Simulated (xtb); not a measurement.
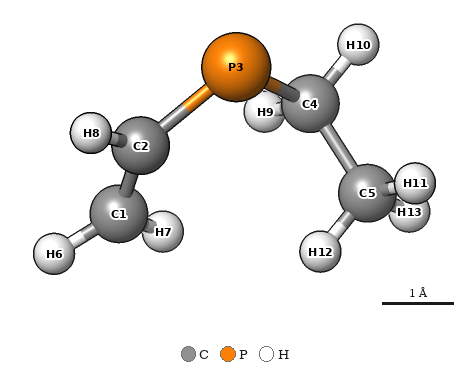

Fig. 1: The structure as given in the input (ball-and-stick view, seen at a tilt; atoms are numbered from 1 in the order of the input). Bond lengths as drawn: C–C 1.34 to 1.52 Å, C–H 1.08 to 1.10 Å and C–P 1.76 to 1.88 Å.

Calculation of the molecule and its ions, with input and output: C₄H₈P (charge −1)

- system: C₄H₈P, charge −1, SMILES C=C[P-]CC
- method: GFN2-xTB (xtb 6.7.1)

The geometry was optimised with GFN2-xTB.

### Input (mol.xyz)
```
13

C     -1.47611     0.37437     1.26682
C     -0.48182    -0.42404     1.69350
P      1.13265    -0.76192     1.08381
C      1.16887     0.30364    -0.46118
C      0.42178    -0.29626    -1.64493
H     -2.40615     0.44703     1.81847
H     -1.40602     0.98728     0.38328
H     -0.65409    -0.99570     2.60604
H      0.77060     1.29341    -0.21716
H      2.22677     0.42812    -0.72076
H      0.85445    -1.26069    -1.90715
H     -0.62117    -0.45702    -1.38147
H      0.47024     0.36180    -2.51927
```

Run as:
```bash
xtb --gfn 2 --acc 0.001 --vipea --chrg -1 -- mol.xyz | tee xtb.out
```

### The program's output
```
* xtb version 6.7.1
   ID    Z sym.   atoms
    1    6 C      1, 2, 4, 5
    2   15 P      3
    3    1 H      6-13

           -------------------------------------------------
          |                Calculation Setup                |
           -------------------------------------------------

          program call               : xtb --gfn 2 --acc 0.001 --vipea --chrg -1 -- mol.xyz
          coordinate file            : mol.xyz
          omp threads                :                     1

           -------------------------------------------------
          |                 G F N 2 - x T B                 |
           -------------------------------------------------

      * Hamiltonian:
        H0-scaling (s, p, d)           1.850000    2.230000    2.230000
        zeta-weighting                 0.500000
      * Dispersion:
        s8                             2.700000
        a1                             0.520000
        a2                             5.000000
        s9                             5.000000
      * Repulsion:
        kExp                           1.500000    1.000000
        rExp                           1.000000
      * Coulomb:
        alpha                          2.000000
        third order                    shell-resolved
        anisotropic                    true
        a3                             3.000000
        a5                             4.000000
        cn-shift                       1.200000
        cn-exp                         4.000000
        max-rad                        5.000000

          ...................................................
          :                      SETUP                      :
          :.................................................:
          :  # basis functions                  34          :
          :  # atomic orbitals                  33          :
          :  # shells                           19          :
          :  # electrons                        30          :
          :  max. iterations                   250          :
          :  Hamiltonian                  GFN2-xTB          :
          :  restarted?                      false          :
          :  GBSA solvation                  false          :
          :  PC potential                    false          :
          :  electronic temp.          300.0000000     K    :
          :  accuracy                    0.0010000          :
          :  -> integral cutoff          0.5500000E+02      :
          :  -> integral neglect         0.1000000E-10      :
          :  -> SCF convergence          0.1000000E-08 Eh   :
          :  -> wf. convergence          0.1000000E-06 e    :
          :  Broyden damping             0.4000000          :
          :  net charge                         -1          :
          :  unpaired electrons                  0          :
          ...................................................

 iter      E             dE          RMSdq      gap      omega  full diag
   1    -15.3783440 -0.153783E+02  0.506E+00    4.16       0.0  T
   2    -15.5113108 -0.132967E+00  0.265E+00    3.05       1.0  T
   3    -15.5139404 -0.262957E-02  0.159E+00    2.97       1.0  T
   4    -15.5091382  0.480217E-02  0.968E-01    2.96       1.0  T
   5    -15.5162725 -0.713428E-02  0.228E-01    2.92       1.0  T
   6    -15.5163377 -0.652074E-04  0.692E-02    2.92       1.0  T
   7    -15.5163437 -0.591562E-05  0.314E-02    2.93       1.0  T
   8    -15.5163446 -0.927869E-06  0.122E-02    2.92       2.3  T
   9    -15.5163448 -0.214258E-06  0.299E-03    2.93       9.3  T
  10    -15.5163448 -0.166441E-07  0.726E-04    2.93      38.2  T
  11    -15.5163448 -0.238845E-09  0.268E-04    2.93     103.4  T
  12    -15.5163448 -0.761169E-11  0.865E-05    2.93     320.8  T
  13    -15.5163448 -0.325091E-10  0.130E-05    2.93    2134.8  T
  14    -15.5163448 -0.444089E-13  0.425E-06    2.93    6528.6  T
  15    -15.5163448 -0.426326E-13  0.109E-06    2.93   25401.2  T
  16    -15.5163448 -0.888178E-14  0.320E-07    2.93   86689.8  T
  17    -15.5163448  0.266454E-13  0.570E-08    2.93  100000.0  T

   *** convergence criteria satisfied after 17 iterations ***

         #    Occupation            Energy/Eh            Energy/eV
      -------------------------------------------------------------
         1        2.0000           -0.4503202             -12.2538
       ...           ...                  ...                  ...
         9        2.0000           -0.2989349              -8.1344
        10        2.0000           -0.2820890              -7.6760
        11        2.0000           -0.2707562              -7.3677
        12        2.0000           -0.2228777              -6.0648
        13        2.0000           -0.2164406              -5.8896
        14        2.0000           -0.1903209              -5.1789
        15        2.0000           -0.1153848              -3.1398 (HOMO)
        16                         -0.0078877              -0.2146 (LUMO)
        17                          0.0386692               1.0522
        18                          0.1007861               2.7425
        19                          0.2110710               5.7435
        20                          0.2636354               7.1739
       ...                                ...                  ...
        33                          0.9590664              26.0975
      -------------------------------------------------------------
                  HL-Gap            0.1074971 Eh            2.9251 eV
             Fermi-level           -0.0616363 Eh           -1.6772 eV

 SCC (total)                   0 d,  0 h,  0 min,  0.022 sec
 SCC setup                      ...        0 min,  0.000 sec (  0.764%)
 Dispersion                     ...        0 min,  0.000 sec (  0.620%)
 classical contributions        ...        0 min,  0.000 sec (  0.169%)
 integral evaluation            ...        0 min,  0.003 sec ( 12.278%)
 iterations                     ...        0 min,  0.013 sec ( 57.734%)
 molecular gradient             ...        0 min,  0.006 sec ( 27.352%)
 printout                       ...        0 min,  0.000 sec (  0.940%)

         :::::::::::::::::::::::::::::::::::::::::::::::::::::
         ::                     SUMMARY                     ::
         :::::::::::::::::::::::::::::::::::::::::::::::::::::
         :: total energy             -15.295694322111 Eh    ::
         :: gradient norm              0.000029424938 Eh/a0 ::
         :: HOMO-LUMO gap              2.925144591433 eV    ::
         ::.................................................::
         :: SCC energy               -15.516332049395 Eh    ::
         :: -> isotropic ES            0.108930293215 Eh    ::
         :: -> anisotropic ES          0.014998439433 Eh    ::
         :: -> anisotropic XC          0.010962701902 Eh    ::
         :: -> dispersion             -0.009559338705 Eh    ::
         :: repulsion energy           0.220637727284 Eh    ::
         :: add. restraining           0.000000000000 Eh    ::
         :: total charge              -1.000000000000 e     ::
         :::::::::::::::::::::::::::::::::::::::::::::::::::::

           -------------------------------------------------
          |        vertical delta SCC IP calculation        |
           -------------------------------------------------

 iter      E             dE          RMSdq      gap      omega  full diag
   1    -15.2830928 -0.152831E+02  0.384E+00    2.93       0.0  T
   2    -15.2941260 -0.110333E-01  0.249E+00    2.80       1.0  T
   3    -15.2931421  0.983932E-03  0.915E-01    3.30       1.0  T
   4    -15.2965849 -0.344275E-02  0.569E-01    3.11       1.0  T
   5    -15.2970144 -0.429555E-03  0.287E-01    3.07       1.0  T
   6    -15.2976403 -0.625858E-03  0.528E-02    3.09       1.0  T
   7    -15.2976465 -0.619993E-05  0.309E-02    3.10       1.0  T
   8    -15.2976469 -0.440485E-06  0.749E-03    3.10       3.7  T
   9    -15.2976470 -0.102054E-06  0.237E-03    3.10      11.7  T
  10    -15.2976470 -0.210365E-07  0.683E-04    3.10      40.6  T
  11    -15.2976470 -0.900711E-09  0.193E-04    3.10     143.7  T
  12    -15.2976470 -0.232703E-10  0.762E-05    3.10     363.8  T
  13    -15.2976470 -0.186589E-10  0.233E-05    3.10    1190.4  T
  14    -15.2976470 -0.396128E-12  0.236E-06    3.10   11767.4  T
  15    -15.2976470  0.230926E-13  0.169E-06    3.10   16401.9  T
  16    -15.2976470 -0.124345E-13  0.137E-07    3.10  100000.0  T
  17    -15.2976470  0.000000E+00  0.438E-08    3.10  100000.0  T
     SCC iter.                  ...        0 min,  0.012 sec
     gradient                   ...        0 min,  0.006 sec
------------------------------------------------------------------------
empirical IP shift (eV):    4.8455
delta SCC IP (eV):    1.1056
------------------------------------------------------------------------
           -------------------------------------------------
          |        vertical delta SCC EA calculation        |
           -------------------------------------------------

 iter      E             dE          RMSdq      gap      omega  full diag
   1    -15.2961171 -0.152961E+02  0.542E+00    1.49       0.0  T
   2    -15.3077643 -0.116473E-01  0.442E+00    0.40       1.0  T
   3    -15.3794582 -0.716939E-01  0.339E+00    1.06       1.0  T
   4    -15.4032283 -0.237700E-01  0.251E+00    0.52       1.0  T
   5    -15.4042907 -0.106243E-02  0.168E+00    0.44       1.0  T
   6    -15.4103285 -0.603776E-02  0.642E-01    0.10       1.0  T
   7    -15.4106137 -0.285221E-03  0.565E-01    0.10       1.0  T
   8    -15.4018313  0.878240E-02  0.141E+00    0.06       1.0  T
   9    -15.4106701 -0.883880E-02  0.259E-01    0.14       1.0  T
  10    -15.4108269 -0.156779E-03  0.159E-01    0.13       1.0  T
  11    -15.4108956 -0.686947E-04  0.947E-02    0.12       1.0  T
  12    -15.4109200 -0.244806E-04  0.542E-02    0.12       1.0  T
  13    -15.4109320 -0.119991E-04  0.101E-02    0.12       2.8  T
  14    -15.4109323 -0.283337E-06  0.470E-03    0.12       5.9  T
  15    -15.4109324 -0.868336E-07  0.131E-03    0.12      21.2  T
  16    -15.4109324 -0.521504E-08  0.466E-04    0.12      59.5  T
  17    -15.4109324 -0.578019E-09  0.278E-04    0.12      99.8  T
  18    -15.4109324 -0.319677E-09  0.481E-05    0.12     576.4  T
  19    -15.4109324 -0.995470E-11  0.845E-07    0.12   32815.1  T
  20    -15.4109324 -0.142109E-13  0.327E-07    0.12   84827.9  T
     SCC iter.                  ...        0 min,  0.013 sec
     gradient                   ...        0 min,  0.005 sec
------------------------------------------------------------------------
empirical EA shift (eV):    4.8455
delta SCC EA (eV):   -7.7139
------------------------------------------------------------------------
           -------------------------------------------------
          |                Property Printout                |
           -------------------------------------------------

    * Orbital Energies and Occupations

         #    Occupation            Energy/Eh            Energy/eV
      -------------------------------------------------------------
         1        2.0000           -0.3013880              -8.2012
       ...           ...                  ...                  ...
         4        2.0000           -0.1939164              -5.2767
         5        2.0000           -0.1855072              -5.0479
         6        2.0000           -0.1817369              -4.9453
         7        2.0000           -0.1420593              -3.8656
         8        2.0000           -0.1343756              -3.6565
         9        2.0000           -0.1262486              -3.4354
        10        2.0000           -0.0936498              -2.5483
        11        2.0000           -0.0605987              -1.6490
        12        2.0000           -0.0319295              -0.8688
        13        2.0000            0.0060901               0.1657
        14        2.0000            0.0127774               0.3477
        15        2.0000            0.0757636               2.0616
        16        0.9032            0.2137582               5.8167 (HOMO)
        17        0.0968            0.2180016               5.9321 (LUMO)
        18                          0.2856980               7.7742
        19                          0.3744608              10.1896
        20                          0.4338379              11.8053
        21                          0.4421348              12.0311
        22                          0.4503595              12.2549
        23                          0.4773054              12.9881
        24                          0.4847560              13.1909
        25                          0.5083063              13.8317
        26                          0.5258039              14.3079
        27                          0.5441513              14.8071
       ...                                ...                  ...
        33                          1.1496303              31.2830
      -------------------------------------------------------------
                  HL-Gap            0.0042433 Eh            0.1155 eV
             Fermi-level            0.1803204 Eh            4.9068 eV

     #   Z          covCN         q      C6AA      α(0)
     1   6 C        2.877    -0.209    33.537     9.494
     2   6 C        2.833     0.044    26.997     8.515
     3  15 P        1.947    -1.288   261.924    30.574
     4   6 C        3.747     0.090    19.156     6.243
     5   6 C        3.791    -0.046    21.400     6.588
     6   1 H        0.925    -0.158     8.100     4.451
     7   1 H        0.926    -0.124     6.499     3.987
     8   1 H        0.929    -0.134     6.902     4.108
     9   1 H        0.925    -0.048     4.047     3.146
    10   1 H        0.925    -0.070     4.629     3.365
    11   1 H        0.925    -0.012     3.280     2.832
    12   1 H        0.925     0.018     2.766     2.601
    13   1 H        0.924    -0.063     4.430     3.292

 Mol. C6AA /au·bohr⁶  :       2883.734331
 Mol. C8AA /au·bohr⁸  :      83086.510733
 Mol. α(0) /au        :         89.193842

Wiberg/Mayer (AO) data.
largest (>0.10) Wiberg bond orders for each atom

 ---------------------------------------------------------------------------
     #   Z sym  total        # sym  WBO       # sym  WBO       # sym  WBO
 ---------------------------------------------------------------------------
     1   6 C    3.503 --     2 C    1.435     7 H    0.963     6 H    0.955
                             3 P    0.132
     2   6 C    3.683 --     1 C    1.435     3 P    1.277     8 H    0.942
     3  15 P    2.454 --     2 C    1.277     4 C    0.959     1 C    0.132
     4   6 C    3.935 --     5 C    1.003    10 H    0.973     9 H    0.967
                             3 P    0.959
     5   6 C    3.985 --     4 C    1.003    11 H    0.990    12 H    0.988
                            13 H    0.981
     6   1 H    0.975 --     1 C    0.955
     7   1 H    0.985 --     1 C    0.963
     8   1 H    0.982 --     2 C    0.942
     9   1 H    0.996 --     4 C    0.967
    10   1 H    0.995 --     4 C    0.973
    11   1 H    0.999 --     5 C    0.990
    12   1 H    0.999 --     5 C    0.988
    13   1 H    0.995 --     5 C    0.981
 ---------------------------------------------------------------------------

Topologies differ in total number of bonds
Writing topology from bond orders to xtbtopo.mol

molecular dipole:
                 x           y           z       tot (Debye)
 q only:       -1.302       1.430      -3.808
   full:       -1.632       1.763      -4.124      12.132
molecular quadrupole (traceless):
                xx          xy          yy          xz          yz          zz
 q only:       -4.097       7.611       8.894      -0.141       6.127      -4.798
  q+dip:       -4.288       8.393       8.925      -2.783       6.674      -4.637
   full:       -4.909       8.224       8.479      -3.090       5.572      -3.570

           -------------------------------------------------
          | TOTAL ENERGY              -15.190281919304 Eh   |
          | GRADIENT NORM               0.102822641082 Eh/α |
          | HOMO-LUMO GAP               0.115467429372 eV   |
           -------------------------------------------------

------------------------------------------------------------------------
------------------------------------------------------------------------
 total:
 *  cpu-time:     0 d,  0 h,  0 min,  0.082 sec
 * ratio c/w:     0.976 speedup
 SCF:
 *  cpu-time:     0 d,  0 h,  0 min,  0.063 sec
 * ratio c/w:     0.974 speedup
```

### Key numbers

```tsv
quantity	value
outcome	converged
electrons treated	30
total energy	−15.295694 hartree
dispersion energy	−0.009559 hartree
basis functions	34
hardware	1 thread of Intel Xeon @ 2.50GHz (Skylake/Cascade Lake), 189 GiB of memory available, shared host
peak memory	0.071 GiB
```
